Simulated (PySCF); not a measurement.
**C₄H₇NSi (SMILES C=C(C#N)C[SiH3]): density, localisation and related maps**

Input

```
{"job": {"kind": "nmr", "xc": "PBE0", "basis": "pcSseg-1"}, "charge": 0, "multiplicity": 1}
C      1.604275    -0.456032     1.058458
C      0.940052     0.046321     0.017435
C      1.289369     1.323562    -0.485307
N      1.564410     2.351250    -0.912949
C     -0.202189    -0.621565    -0.669619
Si    -1.872315     0.095596    -0.059351
H      2.406315     0.082144     1.534052
H      1.361012    -1.426147     1.458270
H     -0.123609    -0.472375    -1.747573
H     -0.165822    -1.693834    -0.475641
H     -2.936545    -0.614835    -0.767469
H     -1.961890    -0.139582     1.382693
H     -1.907450     1.525982    -0.350727
```

Launched as:

```sh
OMP_NUM_THREADS=1 python probes_run.py task.json out
```

Geometry: GFN2-xTB.

All numbers below come from PySCF, PBE0/pcSseg-1, SCF density, gas phase, non-relativistic.

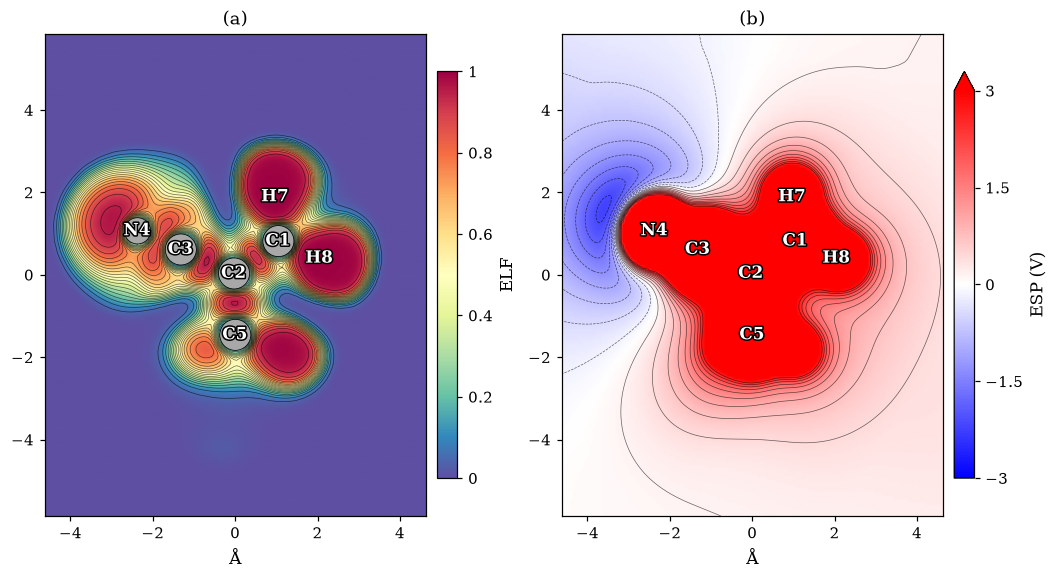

Figure 1. (a) electron localisation function; (b) molecular electrostatic potential on the plane of atoms C3, C2 and C5. Grey discs cover the atomic cores in the ELF map.

Q: Describe what can be read from this map.

A: The plane passes through C, N and H nuclei.
C–N (1.15 Å): the ELF peaks at about 0.85 between the atoms; a multiple bond.
C–C (1.33 Å): the ELF peaks at about 0.95 between the atoms: a short, multiple covalent bond.
C–H (1.08 Å): the ELF climbs to about 1 towards the hydrogen, as it does in any bond to H; a covalent bond by its length.
C–C (1.42 Å): the ELF peaks at about 0.95 between the atoms: a covalent bond.
C–C (1.49 Å): the ELF peaks at about 0.95 between the atoms (localised, covalent bonding).
The ELF also peaks beside N4, away from the bonds: lone-pair regions.
In this plane, outside the dense part of the molecule, the potential is most negative (−2.2 V) near N4.

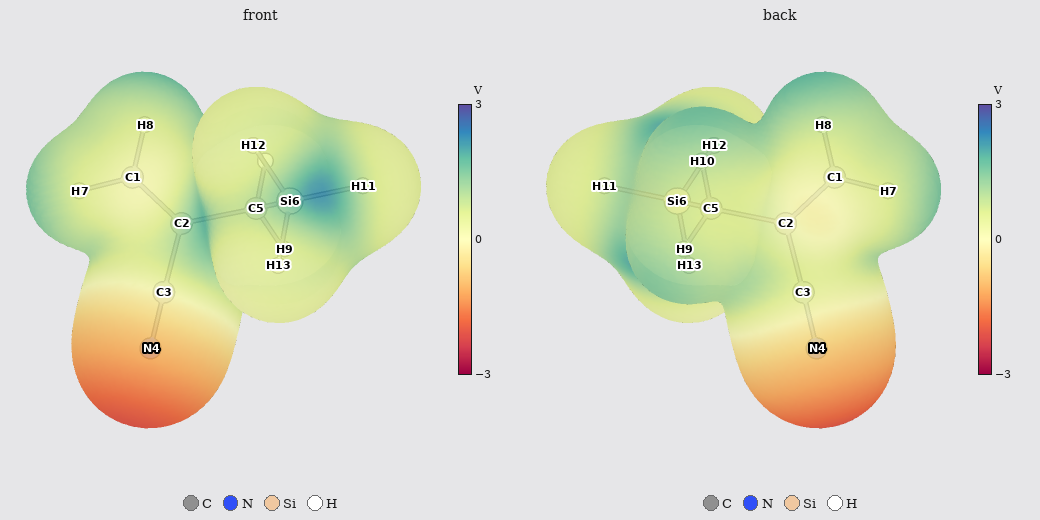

Figure 2. The molecular electrostatic potential painted on the density surface at 0.004 e/bohr³, seen from the front and from behind; the colour scale runs from red (negative) to blue (positive).

Q: Describe the electrostatic potential map.

A: The most negative region (about −2.0 V, or −46 kcal/mol for a unit charge) lies over N4, the most positive (about +2.0 V, or +46 kcal/mol for a unit charge) over Si6. N4 is a likely acceptor of a hydrogen bond.

Q: What dipole moment does the calculation give?

A: Its dipole moment is 3.89 D.

The PBE0/pcSseg-1 NMR shielding run behind this (13 atoms in its input) took 19 s of wall time on one thread of Arm Neoverse V2, with a peak memory of 0.7 GiB. The host was shared with other jobs, which can slow a run.
